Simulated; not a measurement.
**Geometry relaxation of CF3**

System: CF3, multiplicity 2.
Method: B3LYP/def2-SVP, UKS.

Figures and captions count atoms from 1; the log counts them from 0 in places.

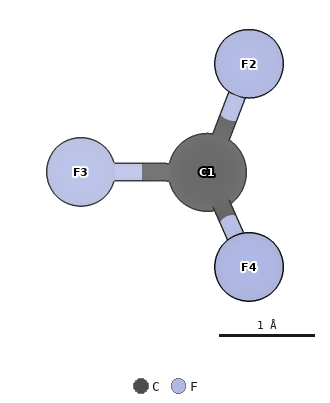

Figure 1. The structure as given in the input (ball-and-stick view, seen at a tilt; atoms are numbered from 1 in the order of the input). Bond lengths as drawn: C–F 1.33 to 1.34 Å.

### Input
```yaml
crystal:
  periodic: [false, false, false]
  atoms:
    - {symbol: C, position_ang: [-0.050500, 0.909300, -0.615200]}
    - {symbol: F, position_ang: [-1.218900, 1.216800, -1.184200]}
    - {symbol: F, position_ang: [0.143300, 1.739700, 0.407600]}
    - {symbol: F, position_ang: [0.905600, 1.134000, -1.519800]}
basis:
  gaussian:
    orbitals: def2-SVP
magnetization:
  spin_polarized: true
  initial_magnetization: 1
hamiltonian:
  xc: {name: B3LYP}
relax: {}
```

Run on 1 thread of Arm Neoverse V1, 24 GiB of memory available, shared host.

Launched with:
```bash
dft run molecule.yaml --threads 1 --pin off --max-ram 3480MiB --events-out events.jsonl --progress --plain --runs-dir runs
```

### What the program printed
```
The last accepted step is kept in runs//last_step.txt (removed where the run ends without a failure and the disk answers)
Functional definition: B3LYP
  name "B3LYP"
  parameter a0 = 0.2
  parameter ax = 0.72
  parameter ac = 0.81
  exchange = (1 - a0 - ax)*slater_x + ax*b88_x + a0*exact_x
  correlation = (1 - ac)*vwn_rpa_c + ac*lyp_c
590 factors; integrals over basis functions are off by at most 1.9e-4 eV
mean field evaluation 1: about -9176.5307 eV, gradient 2.5e1 eV
mean field evaluation 2: about -9174.2020 eV, gradient 3.7e1 eV
mean field evaluation 4: about -9178.3029 eV, gradient 4.1e-1 eV
mean field evaluation 8: about -9178.3316 eV, gradient 5.4e-2 eV
mean field evaluation 16: about -9178.3316 eV, gradient 1.2e-5 eV
mean field -9178.33158997 eV, -337.2974646348 hartree, gradient 1.2e-5 eV, S^2 0.751570; 0 other end points of the search recorded, 0 dependent functions left out
the calculation of the forces begins
reference -9178.33169718 eV, -337.2974685746 hartree; 17, 16 occupied and 39, 40 virtual orbitals, 590 factors
relax step   1: F+E_penalty+E_count = -9178.33158997 eV  Δ(F+E_penalty+E_count) = +0.000e0 eV  max|allowed force component| = 2.506e0 eV/Å  Δτ_max = 0.0000 Å  (25 SCF iters, accepted)
these checks for a lower state are left out or cut short: starts, cluster_reference, orbital_swaps, neighbouring_geometries, increment
590 factors; integrals over basis functions are off by at most 2.1e-4 eV
mean field -9178.43305939 eV, -337.3011935671 hartree, gradient 1.4e-5 eV, S^2 0.751514; 0 other end points of the search recorded, 0 dependent functions left out
the calculation of the forces begins
reference -9178.43316517 eV, -337.3011974546 hartree; 17, 16 occupied and 39, 40 virtual orbitals, 590 factors
relax step   2: F+E_penalty+E_count = -9178.43305939 eV  Δ(F+E_penalty+E_count) = -1.015e-1 eV  max|allowed force component| = 4.583e-1 eV/Å  Δτ_max = 0.0635 Å  (29 SCF iters, accepted)
these checks for a lower state are left out or cut short: starts, cluster_reference, orbital_swaps, neighbouring_geometries, increment
590 factors; integrals over basis functions are off by at most 2.2e-4 eV
mean field -9178.43887154 eV, -337.3014071596 hartree, gradient 1.7e-5 eV, S^2 0.751499; 0 other end points of the search recorded, 0 dependent functions left out
the calculation of the forces begins
reference -9178.43897755 eV, -337.3014110557 hartree; 17, 16 occupied and 39, 40 virtual orbitals, 590 factors
relax step   3: F+E_penalty+E_count = -9178.43887154 eV  Δ(F+E_penalty+E_count) = -5.812e-3 eV  max|allowed force component| = 1.824e-1 eV/Å  Δτ_max = 0.0061 Å  (30 SCF iters, accepted)
these checks for a lower state are left out or cut short: starts, cluster_reference, orbital_swaps, neighbouring_geometries, increment
590 factors; integrals over basis functions are off by at most 2.3e-4 eV
mean field evaluation 32: about -9178.4117 eV, gradient 8.2e-4 eV
mean field -9178.43983532 eV, -337.3014425780 hartree, gradient 1.7e-5 eV, S^2 0.751488; 0 other end points of the search recorded, 0 dependent functions left out
the calculation of the forces begins
reference -9178.43994151 eV, -337.3014464805 hartree; 17, 16 occupied and 39, 40 virtual orbitals, 590 factors
relax step   4: F+E_penalty+E_count = -9178.43983532 eV  Δ(F+E_penalty+E_count) = -9.638e-4 eV  max|allowed force component| = 5.153e-2 eV/Å  Δτ_max = 0.0045 Å  (31 SCF iters, accepted)
these checks for a lower state are left out or cut short: starts, cluster_reference, orbital_swaps, neighbouring_geometries, increment
590 factors; integrals over basis functions are off by at most 2.2e-4 eV
mean field -9178.43992791 eV, -337.3014459805 hartree, gradient 1.6e-5 eV, S^2 0.751489; 0 other end points of the search recorded, 0 dependent functions left out
the calculation of the forces begins
reference -9178.44003404 eV, -337.3014498809 hartree; 17, 16 occupied and 39, 40 virtual orbitals, 590 factors
relax step   5: F+E_penalty+E_count = -9178.43992791 eV  Δ(F+E_penalty+E_count) = -9.259e-5 eV  max|allowed force component| = 9.777e-3 eV/Å  Δτ_max = 0.0015 Å  (23 SCF iters, accepted)
```

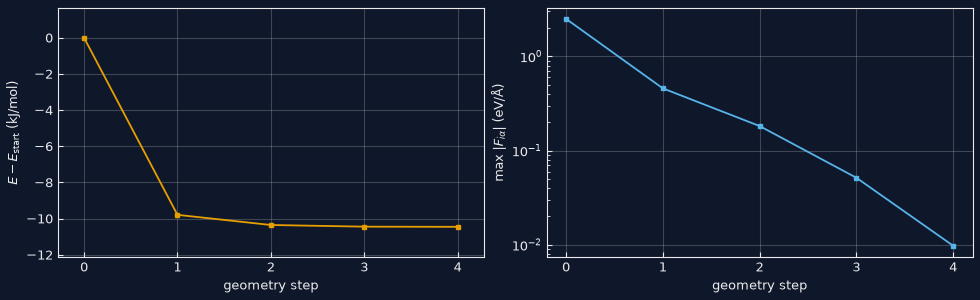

Figure 2. Progress of the relaxation, step by step (the first geometry is step 0 here and step 1 in the log).

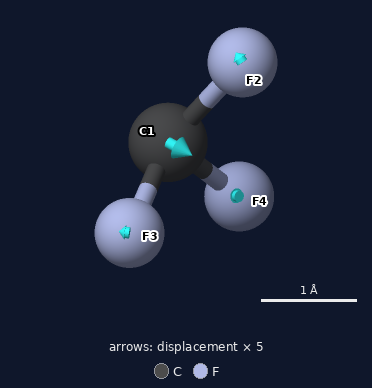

Figure 3. The starting structure with the displacements as teal arrows, magnified 5 times (ball-and-stick view, seen at a tilt). The two geometries are laid on each other by the best rigid fit. After 4 geometry steps the energy has fallen by 10.5 kJ/mol. The largest force component goes from 2.5 to 0.0098 eV/Å. C1 moves most after the best rigid fit: 0.063 Å. By element the largest moves are C 0.063 Å, F 0.025 Å. Among the contacts that change: C1–F2 1.335 → 1.318 Å, C1–F3 1.332 → 1.318 Å. Among the angles that change: F2–C1–F4 107.4° → 111.5°, F2–C1–F3 108.1° → 111.4°. (Atoms are counted from 1 in the order of the input.)

```
590 factors; integrals over basis functions are off by at most 2.2e-4 eV
mean field -9178.43992791 eV, -337.3014459805 hartree, gradient 1.6e-5 eV, S^2 0.751489; 1 other end points of the search recorded, 0 dependent functions left out
the calculation of the forces begins
reference -9178.44003404 eV, -337.3014498809 hartree; 17, 16 occupied and 39, 40 virtual orbitals, 590 factors
Total energy: -9178.44003404 eV, -337.3014498809 hartree
Atom 0 at    -0.051925     0.968041    -0.638094 Å, force     0.002012     0.004519     0.009777 eV/Å
Atom 1 at    -1.232168     1.195918    -1.178869 Å, force     0.002403    -0.000341    -0.003630 eV/Å
Atom 2 at     0.145292     1.723705     0.423941 Å, force    -0.000774    -0.003997    -0.003577 eV/Å
Atom 3 at     0.918302     1.112136    -1.518579 Å, force    -0.003642    -0.000181    -0.002570 eV/Å
Dipole moment:     0.000404    -0.041347     0.012812 e Å
```

### Trajectory as extended XYZ (Å, eV, eV/Å), 5 frames, from step=1 to step=5
```
4
Properties=species:S:1:pos:R:3:forces:R:3 step=1 energy=-9178.33159
C    -0.0505    0.9093   -0.6152   -0.0646   2.5060  -0.9883
F    -1.2189    1.2168   -1.1842    0.1679  -0.8306   0.4079
F     0.1433    1.7397    0.4076   -0.0113  -0.8567   0.1340
F     0.9056    1.1340   -1.5198   -0.0920  -0.8188   0.4464
4
Properties=species:S:1:pos:R:3:forces:R:3 step=2 energy=-9178.43306
C    -0.0516    0.9691   -0.6365   -0.0219   0.2095  -0.1679
F    -1.2405    1.1945   -1.1831    0.4583  -0.0251   0.2151
F     0.1468    1.7261    0.4332   -0.0690  -0.1922  -0.3907
F     0.9248    1.1101   -1.5251   -0.3674   0.0078   0.3435
4
Properties=species:S:1:pos:R:3:forces:R:3 step=3 energy=-9178.43887
C    -0.0517    0.9680   -0.6368   -0.0129   0.1006  -0.0934
F    -1.2350    1.1955   -1.1808    0.1824  -0.0184   0.0936
F     0.1459    1.7247    0.4274   -0.0256  -0.0770  -0.1443
F     0.9204    1.1116   -1.5213   -0.1439  -0.0053   0.1441
4
Properties=species:S:1:pos:R:3:forces:R:3 step=4 energy=-9178.43983
C    -0.0520    0.9666   -0.6382    0.0095   0.0515   0.0357
F    -1.2314    1.1965   -1.1784   -0.0312  -0.0143  -0.0203
F     0.1451    1.7240    0.4230    0.0010  -0.0206   0.0120
F     0.9178    1.1128   -1.5179    0.0206  -0.0166  -0.0274
4
Properties=species:S:1:pos:R:3:forces:R:3 step=5 energy=-9178.43993
C    -0.0519    0.9680   -0.6381    0.0020   0.0045   0.0098
F    -1.2322    1.1959   -1.1789    0.0024  -0.0003  -0.0036
F     0.1453    1.7237    0.4239   -0.0008  -0.0040  -0.0036
F     0.9183    1.1121   -1.5186   -0.0036  -0.0002  -0.0026
```

### Summary

- outcome: converged
- total energy: −337.301450 hartree
- basis functions: 56
- largest force: 0.011 eV/Å
- ⟨S²⟩: 0.751
- SCF solution under orbital rotations: stable
- dipole moment: 0.21 D
- wall time: 11 s
- peak memory: 0.13 GiB
